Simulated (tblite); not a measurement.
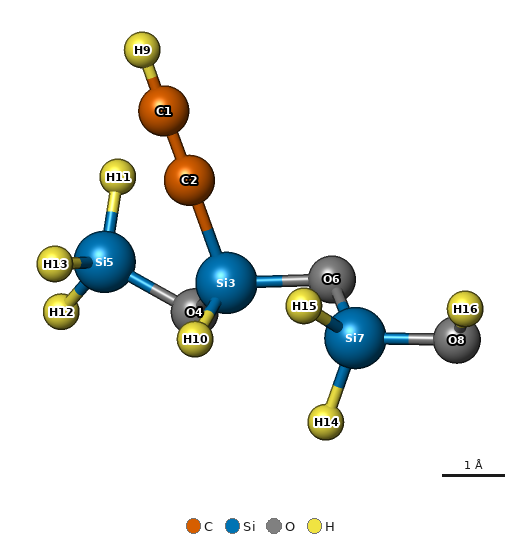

*The input geometry (ball-and-stick view, seen at a tilt; atoms are numbered from 1 in the order of the input).*

Bond lengths as drawn: C–C 1.22 Å, C–H 1.07 Å, C–Si 1.82 Å, H–O 1.00 Å, H–Si 1.46 to 1.49 Å and O–Si 1.68 to 1.73 Å.

C2H8O3Si3: geometry relaxation

C2H8O3Si3, computed with GFN2-xTB geometry optimisation, gas phase (tblite 0.8.0).

It belongs to a series of runs on one base structure; here: constitutional isomer.

## What the program printed
```
step      E/eV     max force
  0    -704.41352    3.100
  1    -704.67736    6.557
  2    -704.86216    3.743
  3    -705.03142    0.881
  4    -705.08745    0.508
  5    -705.15232    1.140
  6    -705.19578    0.764
  7    -705.27365    0.628
  8    -705.34083    0.874
  9    -705.38624    0.569
 10    -705.41404    0.385
 11    -705.44291    0.462
 12    -705.46979    0.528
 13    -705.50490    0.621
 14    -705.54666    0.512
 15    -705.59176    0.433
 16    -705.63420    0.432
 17    -705.66148    0.392
 18    -705.67908    0.442
 19    -705.70002    0.449
 20    -705.72423    0.484
 21    -705.74328    0.288
 22    -705.75125    0.413
 23    -705.76127    0.262
 24    -705.76965    0.243
 25    -705.78261    0.321
 26    -705.79740    0.362
 27    -705.81120    0.305
 28    -705.82212    0.247
 29    -705.83298    0.314
 30    -705.84649    0.351
 31    -705.86148    0.333
 32    -705.87143    0.446
 33    -705.86451    0.878
 34    -705.88449    0.187
 35    -705.88967    0.157
 36    -705.90510    0.269
 37    -705.91133    0.311
 38    -705.92376    0.310
 39    -705.93498    0.251
 40    -705.94522    0.278
 41    -705.95473    0.354
 42    -705.96465    0.286
 43    -705.97418    0.310
 44    -705.97965    0.188
 45    -705.98332    0.197
 46    -705.98605    0.118
 47    -705.98798    0.097
 48    -705.98967    0.126
 49    -705.99159    0.115
 50    -705.99357    0.111
 51    -705.99528    0.134
 52    -705.99639    0.088
 53    -705.99748    0.146
 54    -705.99885    0.174
 55    -706.00275    0.173
 56    -706.00526    0.132
 57    -706.00692    0.093
 58    -706.00783    0.084
 59    -706.00887    0.107
 60    -706.01043    0.135
 61    -706.01358    0.128
 62    -706.01662    0.120
 63    -706.01905    0.089
 64    -706.02033    0.131
 65    -706.02141    0.101
 66    -706.02246    0.080
 67    -706.02446    0.167
 68    -706.02639    0.088
 69    -706.02801    0.074
 70    -706.02241    0.527
 71    -706.03153    0.098
 72    -706.03319    0.068
 73    -706.02187    0.616
 74    -706.03536    0.071
 75    -706.03664    0.076
 76    -706.03503    0.359
 77    -706.03901    0.080
 78    -706.03980    0.076
 79    -706.04088    0.143
 80    -706.04159    0.081
 81    -706.04239    0.056
 82    -706.04308    0.049
 83    -706.04388    0.063
 84    -706.04451    0.079
 85    -706.04533    0.084
 86    -706.04600    0.077
 87    -706.04640    0.088
 88    -706.04706    0.106
 89    -706.04790    0.102
 90    -706.04889    0.089
 91    -706.04964    0.113
 92    -706.05048    0.077
 93    -706.05109    0.076
 94    -706.05204    0.069
 95    -706.05283    0.088
 96    -706.05354    0.088
 97    -706.05428    0.083
 98    -706.05513    0.074
 99    -706.05639    0.095
100    -706.05784    0.102
101    -706.05920    0.135
102    -706.06060    0.104
103    -706.06231    0.102
104    -706.06390    0.170
105    -706.06561    0.159
106    -706.06711    0.115
107    -706.06793    0.157
108    -706.06866    0.127
109    -706.06920    0.111
110    -706.06960    0.059
111    -706.06991    0.061
112    -706.07043    0.062
113    -706.07090    0.044
114    -706.07149    0.041
115    -706.07206    0.049
116    -706.07265    0.066
117    -706.07322    0.093
118    -706.07400    0.079
119    -706.07498    0.070
120    -706.07564    0.057
121    -706.07646    0.070
122    -706.07755    0.081
123    -706.07907    0.105
124    -706.08105    0.130
125    -706.08280    0.127
126    -706.08484    0.120
127    -706.08412    0.211
128    -706.08711    0.161
129    -706.08807    0.092
130    -706.08931    0.121
131    -706.09120    0.079
132    -706.09210    0.066
133    -706.09296    0.106
134    -706.09367    0.146
135    -706.09415    0.096
136    -706.09452    0.054
137    -706.09484    0.039
138    -706.09523    0.054
139    -706.09567    0.061
140    -706.09627    0.064
141    -706.09676    0.047
142    -706.09708    0.034
143    -706.09726    0.030
144    -706.09740    0.028
145    -706.09761    0.030
146    -706.09791    0.042
147    -706.09834    0.045
148    -706.09888    0.058
149    -706.09945    0.058
150    -706.10001    0.081
151    -706.10057    0.052
152    -706.10108    0.050
153    -706.10156    0.051
154    -706.10195    0.066
155    -706.10248    0.071
156    -706.10335    0.082
157    -706.10478    0.109
158    -706.10634    0.111
159    -706.10752    0.105
160    -706.10846    0.083
161    -706.10929    0.086
162    -706.11015    0.130
163    -706.11120    0.092
164    -706.11242    0.067
165    -706.11316    0.103
166    -706.11366    0.051
167    -706.11403    0.090
168    -706.11425    0.050
169    -706.11434    0.035
170    -706.11445    0.028
171    -706.11458    0.033
172    -706.11476    0.038
173    -706.11492    0.026
174    -706.11501    0.026
175    -706.11506    0.027
176    -706.11511    0.023
177    -706.11516    0.016
178    -706.11521    0.019
179    -706.11525    0.021
180    -706.11530    0.022
181    -706.11534    0.024
182    -706.11538    0.018
183    -706.11541    0.014
184    -706.11545    0.016
185    -706.11550    0.018
186    -706.11556    0.020
187    -706.11563    0.019
188    -706.11570    0.019
189    -706.11576    0.022
190    -706.11582    0.020
191    -706.11589    0.021
192    -706.11598    0.022
193    -706.11604    0.016
194    -706.11608    0.015
195    -706.11610    0.015
196    -706.11614    0.014
197    -706.11621    0.027
198    -706.11637    0.056
199    -706.11670    0.096
200    -706.11727    0.138
201    -706.11809    0.151
202    -706.11927    0.104
203    -706.12001    0.117
204    -706.11956    0.136
205    -706.12067    0.051
206    -706.12086    0.055
207    -706.12146    0.090
208    -706.12181    0.095
209    -706.12244    0.102
210    -706.12332    0.077
211    -706.12227    0.329
212    -706.12394    0.102
213    -706.12411    0.144
214    -706.12507    0.056
215    -706.12548    0.091
216    -706.12589    0.087
217    -706.12697    0.064
218    -706.12754    0.067
219    -706.12722    0.094
220    -706.12805    0.096
221    -706.12828    0.085
222    -706.12849    0.060
223    -706.12887    0.069
224    -706.12914    0.051
225    -706.12932    0.081
226    -706.12941    0.017
227    -706.12949    0.030
228    -706.12961    0.031
229    -706.12969    0.026
230    -706.12980    0.022
231    -706.12989    0.019
232    -706.12997    0.015
233    -706.13004    0.020
234    -706.13010    0.015
235    -706.13013    0.014
236    -706.13015    0.017
237    -706.13018    0.017
238    -706.13022    0.017
239    -706.13027    0.020
240    -706.13032    0.017
241    -706.13038    0.016
242    -706.13044    0.026
243    -706.13052    0.031
244    -706.13060    0.033
245    -706.13072    0.027
246    -706.13082    0.020
247    -706.13090    0.025
248    -706.13098    0.035
249    -706.13101    0.086
250    -706.13119    0.028
251    -706.13130    0.023
252    -706.13149    0.062
253    -706.13162    0.029
254    -706.13175    0.020
255    -706.13178    0.077
256    -706.13200    0.021
257    -706.13210    0.015
258    -706.13222    0.054
259    -706.13233    0.021
260    -706.13240    0.021
261    -706.13251    0.040
262    -706.13262    0.016
263    -706.13266    0.012
264    -706.13272    0.021
265    -706.13274    0.016
266    -706.13278    0.017
267    -706.13286    0.015
268    -706.13290    0.010
269    -706.13292    0.010
```

## Trajectory as extended XYZ (Å, eV, eV/Å), 7 of the 270 frames kept, from step=0 to step=269
```
16
Properties=species:S:1:pos:R:3:forces:R:3 step=0 energy=-704.41352
C     1.6514    2.1993    0.8081   -0.9330  -1.2770  -0.2670
C     0.9945    1.1939    0.5733    1.4130   2.6720   0.6880
Si    0.0683   -0.3388    0.2703   -1.5360  -1.4910   1.3240
O     0.9758   -1.6742    0.7368    0.8280   2.1700  -0.5730
Si    2.6300   -1.2541    0.5877   -0.5550  -0.9960  -0.1660
O    -1.4216   -0.1860    1.1292    0.3960  -0.1510  -2.8430
Si   -2.6482   -0.0586   -0.0663   -0.1930  -0.6200   1.4320
O    -4.1965    0.1587    0.5793    1.5860   1.6520  -1.2420
H     2.2158    3.0810    1.0227   -0.3050  -0.4830  -0.1560
H    -0.2458   -0.4120   -1.1576    0.4400  -0.2250   0.1150
H     3.1024   -0.4402    1.7049   -0.1850  -0.1660  -0.0350
H     3.3646   -2.5247    0.4374   -0.4040   0.1800   0.1920
H     2.7879   -0.5149   -0.6714    0.0570  -0.0860   0.1510
H    -2.5745   -1.3408   -0.8264   -0.4070   0.5600   0.4380
H    -2.2190    1.0332   -0.9633   -0.4290  -0.0530   0.3330
H    -4.4927    1.0871    0.3588    0.2260  -1.6860   0.6090
16
Properties=species:S:1:pos:R:3:forces:R:3 step=45 energy=-705.98332
C     1.3031    2.6713    0.8195    0.0380   0.0630   0.0190
C     0.8898    1.6282    0.3903   -0.0020  -0.0570  -0.0040
Si    0.3275   -0.0160   -0.2523    0.0690   0.0370  -0.0110
O     1.1849   -1.1999    0.4455    0.0740   0.0350   0.0180
Si    2.7206   -1.6199    0.7681   -0.0950  -0.0600   0.0360
O    -1.2167   -0.2455    0.1334    0.0530  -0.0960   0.0470
Si   -2.7656   -0.0213   -0.2450   -0.0030  -0.0040  -0.0300
O    -3.4616    0.4196    1.1502   -0.1610  -0.0550  -0.0390
H     1.6636    3.5876    1.1916   -0.0240   0.0110   0.0030
H     0.5152   -0.1270   -1.6925   -0.0350   0.0100  -0.0580
H     3.1497   -0.9007    1.9690   -0.0180  -0.0310  -0.0530
H     2.6508   -3.0695    0.9515   -0.0230   0.0710   0.0040
H     3.5492   -1.2514   -0.3813    0.0090   0.0020   0.0240
H    -3.2804   -1.2920   -0.7462   -0.0070   0.0010   0.0480
H    -2.8272    1.0435   -1.2409   -0.0660   0.0400   0.0240
H    -4.4104    0.4021    1.2628    0.1920   0.0350  -0.0260
16
Properties=species:S:1:pos:R:3:forces:R:3 step=90 energy=-706.04889
C     0.9211    2.9371    0.7859    0.0400   0.0250  -0.0020
C     0.7909    1.8832    0.2221   -0.0240   0.0450   0.0080
Si    0.5434    0.2845   -0.6834    0.0120   0.0010  -0.0170
O     1.5814   -0.8152   -0.1158   -0.0140  -0.0130   0.0160
Si    2.3979   -1.8082    0.8649    0.0060  -0.0060   0.0670
O    -0.9706   -0.2428   -0.4868    0.0190  -0.0240   0.0040
Si   -2.5533   -0.1896   -0.1947    0.0310   0.0120  -0.0110
O    -2.7286    0.1454    1.3834   -0.0430   0.0370  -0.0010
H     1.0563    3.8600    1.2786   -0.0250  -0.0830  -0.0220
H     0.7911    0.3649   -2.1166   -0.0050   0.0130   0.0080
H     2.5990   -1.1427    2.1521   -0.0090   0.0210   0.0010
H     1.6264   -3.0397    1.0336   -0.0100   0.0150  -0.0420
H     3.6701   -2.0342    0.1793   -0.0200  -0.0050  -0.0230
H    -3.0480   -1.5258   -0.5061    0.0110   0.0230   0.0080
H    -3.1246    0.8822   -1.0083   -0.0140  -0.0190  -0.0070
H    -3.5599    0.4497    1.7353    0.0450  -0.0400   0.0150
16
Properties=species:S:1:pos:R:3:forces:R:3 step=134 energy=-706.09367
C     0.7491    3.0282    0.7479   -0.0220  -0.0700  -0.0690
C     0.7462    2.0399    0.0628    0.0410   0.1170   0.0770
Si    0.6742    0.4777   -0.9264   -0.0370   0.0060   0.0020
O     1.6148   -0.6247   -0.2062   -0.0140   0.0030  -0.0180
Si    1.8412   -1.7825    0.9007    0.0070  -0.0380  -0.0060
O    -0.8695   -0.0155   -0.9909    0.0210  -0.0190  -0.0170
Si   -2.2011   -0.3270   -0.1361   -0.0010   0.0110  -0.0060
O    -1.9178    0.1889    1.3764    0.0330  -0.0020  -0.0210
H     0.7415    3.8983    1.3395    0.0280   0.0130   0.0020
H     1.1217    0.5549   -2.3051   -0.0250   0.0090  -0.0130
H     1.8446   -1.1730    2.2293    0.0060   0.0140   0.0130
H     0.7784   -2.7820    0.7910   -0.0170  -0.0080  -0.0030
H     3.1436   -2.3279    0.5193   -0.0060   0.0010   0.0240
H    -2.4211   -1.7691   -0.1573    0.0220  -0.0220  -0.0100
H    -3.2649    0.4454   -0.7711    0.0160  -0.0020   0.0020
H    -2.5885    0.1774    2.0496   -0.0520  -0.0130   0.0440
16
Properties=species:S:1:pos:R:3:forces:R:3 step=179 energy=-706.11525
C     1.0604    3.1898    0.6506   -0.0010  -0.0150  -0.0070
C     0.8952    2.1686    0.0387    0.0040   0.0180   0.0100
Si    0.6476    0.5932   -0.9030   -0.0010  -0.0020  -0.0070
O     1.5338   -0.5678   -0.2022    0.0030  -0.0050   0.0140
Si    1.6720   -1.7265    0.9205   -0.0020  -0.0010  -0.0180
O    -0.9226    0.1981   -0.9072   -0.0110  -0.0020   0.0060
Si   -2.1720   -0.4464   -0.1186    0.0060   0.0100   0.0030
O    -2.0252   -0.0114    1.4386   -0.0020  -0.0110   0.0020
H     1.2039    4.0830    1.1888   -0.0040  -0.0040  -0.0040
H     1.0427    0.6336   -2.3007   -0.0010  -0.0070   0.0020
H     1.5978   -1.1187    2.2486   -0.0010   0.0010   0.0000
H     0.6057   -2.7142    0.7381    0.0050   0.0100  -0.0010
H     2.9895   -2.2893    0.6302   -0.0020   0.0020   0.0090
H    -2.1181   -1.9010   -0.2465   -0.0020   0.0060  -0.0080
H    -3.3396    0.1664   -0.7413    0.0020   0.0000   0.0000
H    -2.6786   -0.2485    2.0889    0.0070   0.0000  -0.0010
16
Properties=species:S:1:pos:R:3:forces:R:3 step=224 energy=-706.12914
C     1.1466    3.3347    0.3835   -0.0110   0.0020   0.0100
C     0.9418    2.2631   -0.1206   -0.0030   0.0080   0.0090
Si    0.6509    0.6061   -0.8967   -0.0010   0.0050   0.0050
O     1.4890   -0.4896   -0.0528    0.0040   0.0010  -0.0100
Si    1.5227   -1.6648    1.0620   -0.0050   0.0040   0.0140
O    -0.9369    0.2809   -0.8846   -0.0050   0.0120   0.0050
Si   -2.1849   -0.3738   -0.1039    0.0200  -0.0390   0.0260
O    -1.6813   -0.7166    1.4039   -0.0250  -0.0040  -0.0300
H     1.3184    4.2724    0.8308    0.0010  -0.0100  -0.0140
H     1.0621    0.4939   -2.2862    0.0040  -0.0110  -0.0060
H     1.1409   -1.1245    2.3656    0.0150   0.0080  -0.0140
H     0.6200   -2.7415    0.6528    0.0080  -0.0100  -0.0050
H     2.9255   -2.0777    1.0202   -0.0110  -0.0090   0.0070
H    -2.5403   -1.6004   -0.8177    0.0050   0.0440   0.0230
H    -3.2237    0.6501   -0.0875    0.0000  -0.0060  -0.0060
H    -2.2584   -1.1032    2.0548    0.0050   0.0040  -0.0130
16
Properties=species:S:1:pos:R:3:forces:R:3 step=269 energy=-706.13292
C     1.1584    3.3578    0.2577   -0.0010   0.0020  -0.0010
C     0.9600    2.2615   -0.1929   -0.0020  -0.0030   0.0000
Si    0.6554    0.5739   -0.8961   -0.0030   0.0030  -0.0010
O     1.4831   -0.4940   -0.0108    0.0020   0.0010  -0.0050
Si    1.5312   -1.6323    1.1428   -0.0040  -0.0010   0.0040
O    -0.9397    0.2844   -0.8622   -0.0030   0.0000   0.0040
Si   -2.2145   -0.2803   -0.0564   -0.0010  -0.0020   0.0010
O    -1.6499   -1.1334    1.2071    0.0000   0.0030  -0.0060
H     1.3309    4.3176    0.6537    0.0020   0.0000   0.0010
H     1.0576    0.3939   -2.2815    0.0000  -0.0020  -0.0010
H     1.0556   -1.0690    2.4038   -0.0010   0.0020   0.0100
H     0.7341   -2.7820    0.7205   -0.0020  -0.0050  -0.0040
H     2.9572   -1.9555    1.1928    0.0070   0.0010   0.0000
H    -2.9151   -1.1497   -0.9969    0.0010   0.0070   0.0060
H    -2.9829    0.8711    0.4082    0.0040  -0.0070  -0.0040
H    -2.2289   -1.5550    1.8337    0.0020   0.0020  -0.0020
```

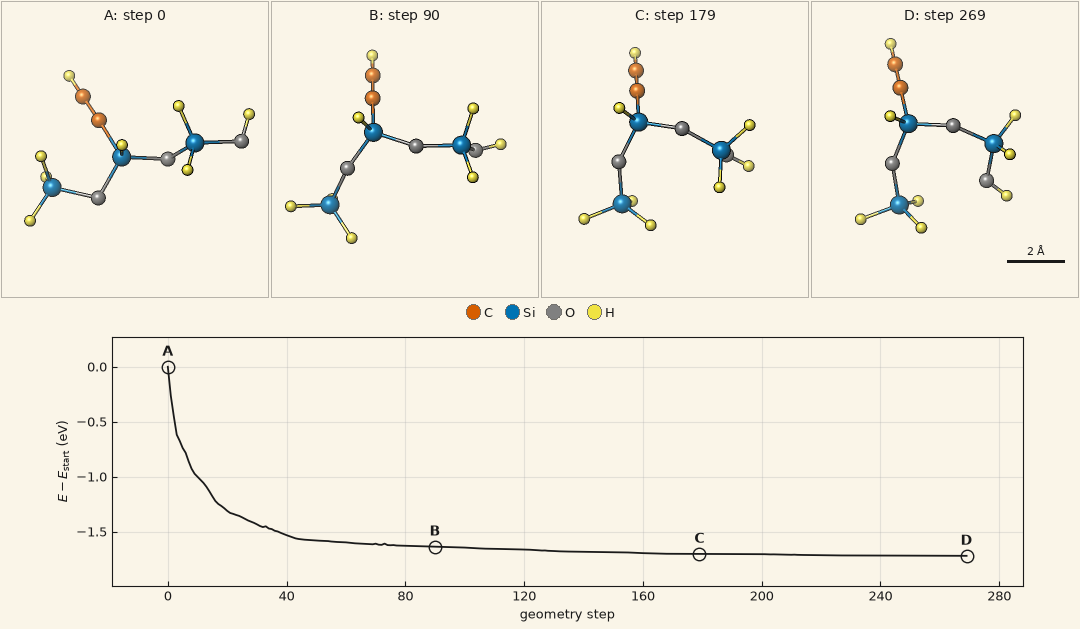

*Frames of the relaxation (ball-and-stick view, seen at a tilt) above the curves, on which the letters mark them (steps are counted from 0).*

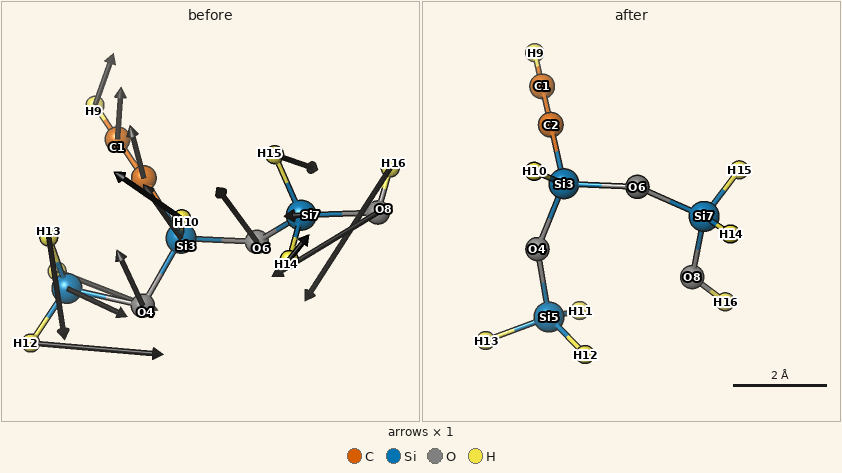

*Before (left) and after (right) the relaxation, at one scale (ball-and-stick view, seen at a tilt). The black arrows give the displacements, at true length.*

Over 269 geometry steps the energy falls by 1.719 eV. Largest force component: 2.8 eV/Å at the start, 0.01 eV/Å at the end. H16 moves most after the best rigid fit: 3.57 Å. Largest moves by element: H 3.57 Å, O 2.78 Å, Si 1.58 Å, C 1.23 Å. Among the contacts that change: O6–Si7 1.718 → 1.610 Å, Si3–O6 1.727 → 1.622 Å, O4–Si5 1.713 → 1.621 Å, Si7–O8 1.692 → 1.626 Å. Among the angles that change: Si3–O4–Si5 107.6° → 150.4°, Si3–O6–Si7 106.1° → 148.4°, Si7–O8–H16 107.8° → 122.2°. (Atoms are counted from 1 in the order of the input.)

This output came from the following input.

## The input
```
{"job": {"kind": "relax", "xc": "GFN2-xTB", "basis": "xTB"}, "charge": 0, "multiplicity": 1}
C      1.651400     2.199300     0.808100
C      0.994500     1.193900     0.573300
Si     0.068300    -0.338800     0.270300
O      0.975800    -1.674200     0.736800
Si     2.630000    -1.254100     0.587700
O     -1.421600    -0.186000     1.129200
Si    -2.648200    -0.058600    -0.066300
O     -4.196500     0.158700     0.579300
H      2.215800     3.081000     1.022700
H     -0.245800    -0.412000    -1.157600
H      3.102400    -0.440200     1.704900
H      3.364600    -2.524700     0.437400
H      2.787900    -0.514900    -0.671400
H     -2.574500    -1.340800    -0.826400
H     -2.219000     1.033200    -0.963300
H     -4.492700     1.087100     0.358800
```

The first line tells a small driver script what to run in tblite; the rest is the geometry in Å.

Command:
```bash
OMP_NUM_THREADS=1 python <driver script> task.json out
```

## Summary

```json
{"quantity": "outcome", "value": "converged"}
{"quantity": "total energy", "value": "−706.1329 eV"}
{"quantity": "hardware", "value": "1 CPU thread, shared host"}
{"quantity": "wall time", "value": "8 s"}
{"quantity": "peak memory", "value": "0.18 GiB"}
```

Hardware: one thread of Intel Xeon at 2.5 GHz. The machine was shared with other jobs.
